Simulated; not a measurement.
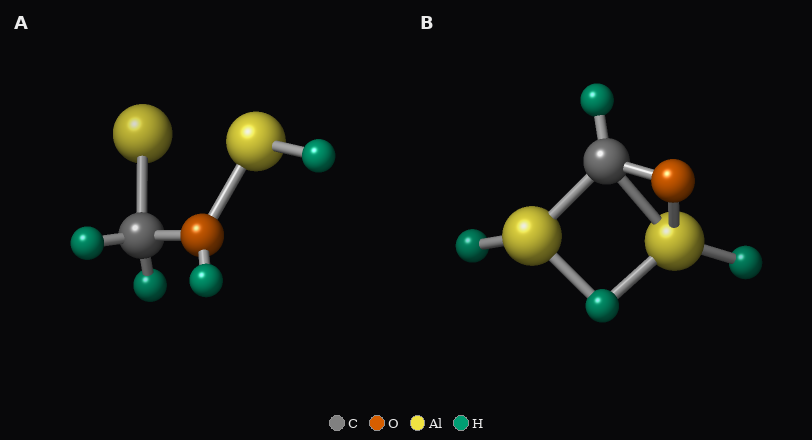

2 stationary structures of one formula. Geometries: PBE-D4/def2-SVP. Electronic energies: PBE-D4/def2-SVP, without zero-point energy. No frequency run is at hand to confirm each as a minimum. Each is one conformer, not always the lowest.

### Which structure is the most stable?

B is lowest (C1); A lies 18.8 kcal/mol above it.

Of two timed runs behind this (inputs of 8 atoms), the shorter took 25 s of wall time and the longer 36 s, on 2 threads of Arm Neoverse V2. The hosts were shared with other jobs. The program was a development build.
